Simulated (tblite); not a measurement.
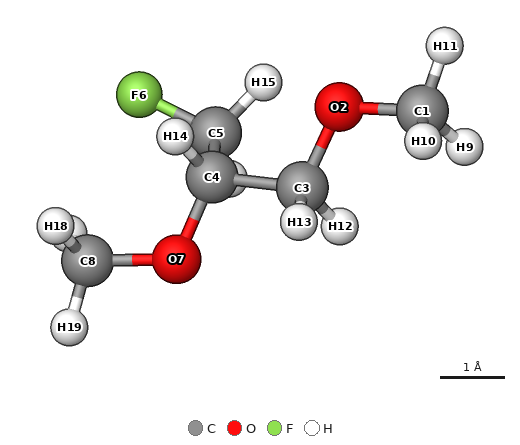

Fig. 1: The input geometry (ball-and-stick view, seen at a tilt; atoms are numbered from 1 in the order of the input). Bond lengths as drawn: C–C 1.53 Å, C–F 1.38 Å, C–H 1.09 to 1.10 Å and C–O 1.41 Å.

# Molecular dynamics of C5H11FO2

C5H11FO2, computed with GFN2-xTB Langevin dynamics, gas phase (tblite 0.8.0).

Input file:
```
{"job": {"kind": "md", "xc": "GFN2-xTB", "basis": "xTB", "temperature": 600, "steps": 2000, "every": 50}, "charge": 0, "multiplicity": 1}
C     -3.110076     0.219770    -0.532770
O     -1.868019    -0.041678     0.072525
C     -0.779566     0.385028    -0.708002
C      0.524984     0.076382     0.032270
C      0.646821    -1.436287     0.249476
F      1.496954    -1.724658     1.291037
O      1.565273     0.608936    -0.755291
C      2.806512     0.708341    -0.090798
H     -3.194870    -0.292356    -1.498808
H     -3.257372     1.294885    -0.689802
H     -3.871091    -0.156877     0.147329
H     -0.770518    -0.127653    -1.681930
H     -0.830330     1.467153    -0.895119
H      0.501208     0.562068     1.020680
H     -0.329868    -1.848449     0.514563
H      1.052774    -1.923460    -0.642408
H      3.203290    -0.271911     0.187390
H      2.719581     1.323327     0.812259
H      3.484510     1.186689    -0.794572
```

The first line tells a small driver script what to run in tblite; the rest is the geometry in Å.

Launch command:
```bash
OMP_NUM_THREADS=1 python <driver script> task.json out
```

The program's output:
```
t/fs     T/K      E/eV
    0.0   487.5   -793.53530
   25.0   391.9   -792.83773
   50.0   481.9   -792.66609
   75.0   440.9   -792.39066
  100.0   481.9   -792.06739
  125.0   815.9   -792.06634
  150.0   654.5   -791.79097
  175.0   678.9   -792.06656
  200.0   505.8   -792.05916
  225.0   556.9   -792.13547
  250.0   609.4   -792.01785
  275.0   714.7   -791.76952
  300.0   681.1   -791.89916
  325.0   752.4   -791.83163
  350.0   845.1   -792.67748
  375.0   622.4   -792.07076
  400.0   559.0   -791.52900
  425.0   629.3   -791.81884
  450.0   892.2   -792.35773
  475.0   668.7   -792.07369
  500.0   505.8   -792.25358
  525.0   666.2   -792.53147
  550.0   541.5   -792.27463
  575.0   570.4   -791.94920
  600.0   717.4   -791.89754
  625.0   747.2   -791.79863
  650.0   764.9   -791.67711
  675.0   682.5   -791.12981
  700.0   739.7   -791.59173
  725.0   823.3   -791.69070
  750.0   920.7   -792.03532
  775.0   784.6   -792.05118
  800.0   458.3   -791.35425
  825.0   639.9   -791.92557
  850.0   662.0   -792.13526
  875.0   682.1   -792.23102
  900.0   537.7   -792.15056
  925.0   466.2   -791.87824
  950.0   659.8   -792.28963
  975.0   660.7   -792.40290
 1000.0   571.2   -792.29199
```

Trajectory as extended XYZ (Å, eV, eV/Å), 5 of the 41 frames kept, from step=0 to step=40:
```
19
Properties=species:S:1:pos:R:3:forces:R:3 step=0 time_fs=0.0 energy=-793.53530 temperature=487.5
C    -3.1101    0.2198   -0.5328    0.0006  -0.0021  -0.0013
O    -1.8680   -0.0417    0.0725    0.0051  -0.0007  -0.0009
C    -0.7796    0.3850   -0.7080   -0.0006   0.0006  -0.0020
C     0.5250    0.0764    0.0323   -0.0043   0.0032  -0.0015
C     0.6468   -1.4363    0.2495   -0.0016   0.0000   0.0055
F     1.4970   -1.7247    1.2910   -0.0027  -0.0008  -0.0088
O     1.5653    0.6089   -0.7553   -0.0004   0.0028   0.0037
C     2.8065    0.7083   -0.0908    0.0034  -0.0006   0.0010
H    -3.1949   -0.2924   -1.4988   -0.0041   0.0019  -0.0035
H    -3.2574    1.2949   -0.6898    0.0003  -0.0023  -0.0014
H    -3.8711   -0.1569    0.1473    0.0041   0.0044   0.0005
H    -0.7705   -0.1277   -1.6819   -0.0014  -0.0005   0.0047
H    -0.8303    1.4672   -0.8951   -0.0008  -0.0042   0.0009
H     0.5012    0.5621    1.0207   -0.0003  -0.0046  -0.0001
H    -0.3299   -1.8484    0.5146    0.0081   0.0023   0.0019
H     1.0528   -1.9235   -0.6424   -0.0025  -0.0007   0.0055
H     3.2033   -0.2719    0.1874   -0.0050   0.0004  -0.0031
H     2.7196    1.3233    0.8123   -0.0007  -0.0025  -0.0028
H     3.4845    1.1867   -0.7946    0.0026   0.0034   0.0015
19
Properties=species:S:1:pos:R:3:forces:R:3 step=10 time_fs=250.0 energy=-792.01785 temperature=609.4
C    -2.9964    0.9793   -0.5427    2.5873  -0.8736  -0.5362
O    -1.9494    0.2759    0.1867    0.5776   1.2469  -1.4801
C    -0.7756    0.3625   -0.5908    0.1359  -1.4403  -3.0071
C     0.5286   -0.0592    0.0893    0.5521   0.8814   2.4891
C     0.6469   -1.5844    0.2684   -1.4241  -1.6220  -2.5497
F     1.3962   -2.2468    1.1930   -0.0029   0.9227   0.5752
O     1.5885    0.4088   -0.6865   -0.8397  -0.4893  -2.8509
C     2.8577    0.7441   -0.2430    0.0203   2.6197  -0.7703
H    -3.2302    0.4416   -1.4475    0.3491  -0.2570  -0.8964
H    -2.6743    1.9973   -0.8105   -0.4870  -0.2366   0.5326
H    -3.8041    0.7766    0.0384   -2.4266   0.5921   1.9288
H    -0.8917   -0.3481   -1.5785    0.0440   1.0559   1.7867
H    -0.6033    1.3625   -1.1003   -0.2462  -0.6457   1.0220
H     0.5015    0.5638    1.0421    0.2082  -1.0152  -0.1873
H    -0.3991   -2.0456    0.2802    1.0209   0.5971   0.4585
H     1.0804   -1.9773   -0.7297   -0.4239   0.6715   0.9954
H     3.2621    0.0176    0.4025    0.4821  -0.4062   1.2534
H     2.6873    1.8225    0.1172    1.1061  -1.2848   0.4752
H     3.5821    0.8436   -1.1243   -1.2332  -0.3167   0.7611
19
Properties=species:S:1:pos:R:3:forces:R:3 step=20 time_fs=500.0 energy=-792.25358 temperature=505.8
C    -2.7933    1.3092   -0.4711   -0.9631   1.4308   0.8615
O    -1.6516    0.7746    0.0808   -1.0384  -1.4973   2.5957
C    -0.5774    0.5797   -0.6944    1.0828   1.7411  -3.8112
C     0.5427   -0.1512   -0.0479    1.3137  -0.1112   0.0631
C     0.4729   -1.6405    0.0655    2.8177  -0.9479  -1.8282
F     0.7385   -2.1776    1.2646    0.4125   0.1294   1.7470
O     1.7713    0.2061   -0.7003   -1.1725   0.0626   0.0949
C     2.8884   -0.0269    0.0631    3.1795   0.2923   0.2388
H    -2.9908    0.9242   -1.4348   -0.5797  -0.9013  -1.0155
H    -2.6322    2.3752   -0.6300   -0.0077   0.6256  -0.0408
H    -3.6829    1.2426    0.2420    1.2803  -0.3853  -0.8618
H    -0.7584    0.0818   -1.7052   -0.4003   0.2460   0.7883
H    -0.1893    1.6384   -1.0121   -0.0065  -1.2306   0.3091
H     0.5152    0.0755    0.9716    0.3723   1.4486   2.0189
H    -0.4363   -2.0207   -0.1609   -3.0975  -1.1290  -1.2071
H     1.2860   -2.0966   -0.5864   -0.8997   0.3540   0.1262
H     2.8646   -0.9210    0.7705   -0.2114   1.3314  -0.6733
H     3.2797    0.9489    0.5640   -0.9458  -1.4618  -0.0905
H     3.7566   -0.2384   -0.6633   -1.1362   0.0027   0.6849
19
Properties=species:S:1:pos:R:3:forces:R:3 step=30 time_fs=750.0 energy=-792.03532 temperature=920.7
C    -2.6294    1.2172   -0.9574   -0.1484  -1.2961   3.7224
O    -1.6159    0.3194   -0.2397   -1.6858   1.5083  -1.5606
C    -0.3444    0.5818   -0.7385    0.8710   3.0248   0.7209
C     0.8551    0.0310    0.0675   -1.3662  -1.7910   0.4149
C     0.2726   -1.3220    0.7283    1.0442   0.1934  -0.0263
F     0.1942   -1.2183    2.0942    0.5740   0.2362   0.1690
O     1.8383   -0.0305   -0.9011    1.4250  -1.1301  -0.7330
C     3.0265   -0.8630   -0.6264   -2.4262   0.6315  -0.7926
H    -2.4148    1.3170   -1.9655    0.7706   0.3669  -1.5946
H    -2.6242    2.1614   -0.3449   -0.0642  -0.6856  -0.9495
H    -3.6561    0.7474   -0.8966    1.2023   0.2506   0.3369
H    -0.1322    0.1451   -1.6744   -0.3672  -0.6344  -1.5690
H    -0.1800    1.7608   -0.9160   -0.3169  -1.9865   0.5675
H     1.2710    0.6146    0.8497   -0.2355   0.8122   1.2677
H    -0.7330   -1.4314    0.4476   -1.5555   0.1381  -0.6904
H     0.7000   -2.3188    0.5249    0.7074   0.5686  -0.0902
H     2.5998   -1.8008   -0.2599    0.7126  -0.3239  -0.6671
H     3.5822   -0.4421    0.1547    0.9524   0.7910   1.1268
H     3.5586   -0.7927   -1.5773   -0.0936  -0.6740   0.3472
19
Properties=species:S:1:pos:R:3:forces:R:3 step=40 time_fs=1000.0 energy=-792.29199 temperature=571.2
C    -2.1823    1.7698    0.0093   -0.4729  -0.4772  -0.8562
O    -1.5229    0.4970    0.0346    0.2894   1.5041  -0.2637
C    -0.4620    0.4232   -0.8945    0.1865  -0.1903   0.2389
C     0.7662   -0.1790   -0.1276    0.1885   0.7597  -1.0086
C     0.3658   -1.5878    0.2320    1.1139  -1.5825  -0.3316
F    -0.3022   -1.6529    1.4115    0.0557  -0.2184  -0.0139
O     1.9083   -0.2635   -1.0311    0.4763   1.1646   3.1622
C     3.0754   -0.2400   -0.1336    0.5179  -1.8859  -3.0462
H    -1.6893    2.4943   -0.6977   -0.4043  -0.6452   0.5267
H    -2.1124    2.2357    1.0141   -0.7241  -0.4693  -0.5252
H    -3.2028    1.5017   -0.4446    0.9165   1.0038   1.1803
H    -0.7868   -0.3347   -1.6412    0.4587   0.6283  -0.1957
H    -0.2811    1.4384   -1.3624    0.2309  -1.2373   0.3546
H     0.9679    0.4203    0.8168   -0.0876  -0.4457  -1.1286
H    -0.2510   -1.9195   -0.6029   -0.5000  -0.4757   0.2933
H     1.2493   -2.3493    0.2409   -1.0663   1.2905   0.4191
H     3.9680   -0.2913   -0.8039   -0.6334   0.1934   0.3382
H     3.0960   -1.1381    0.4521   -0.1185  -0.8730   0.2515
H     3.2112    0.5142    0.5684   -0.4272   1.9562   0.6047
```

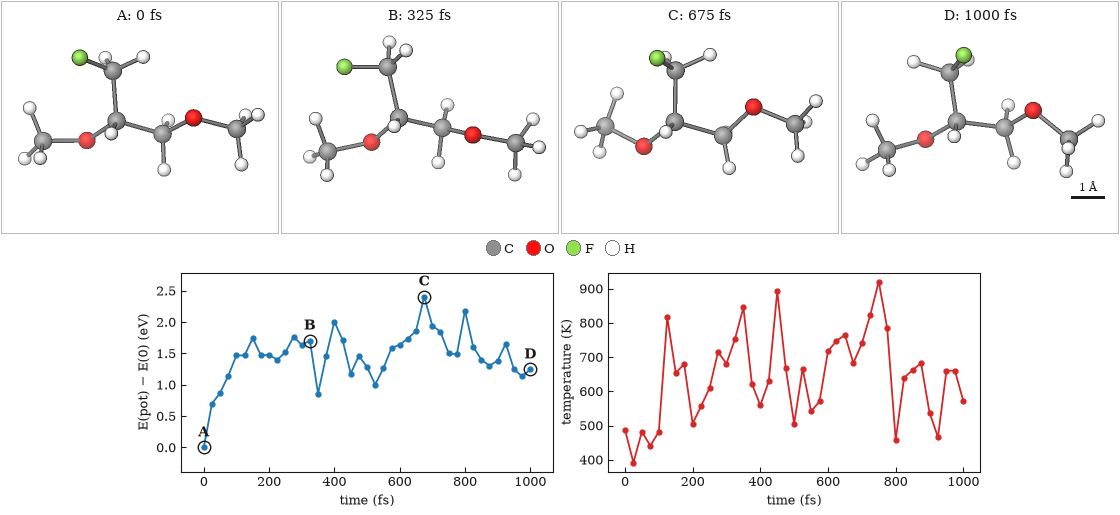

Fig. 2: Frames of the molecular dynamics (ball-and-stick, seen at a tilt) above the curves, on which the letters mark them. The trajectory kept here has 41 frames over 1000 fs. The temperature starts at 488 K, ranges from 392 to 921 K and averages 657 K over the second half. The potential energy ends 1.243 eV above its first value. After an unweighted best fit of the last frame on the first, the root-mean-square displacement is 1.05 Å, and H9 has moved furthest (1.70 Å).

Summary:

| quantity | value |
| --- | --- |
| outcome | finished |
| mean temperature over the second half | 657 K |
| trajectory | 41 frames kept, 1000 fs |
| hardware | 1 CPU thread, shared host |
| wall time | 42 s |
| peak memory | 0.19 GiB |
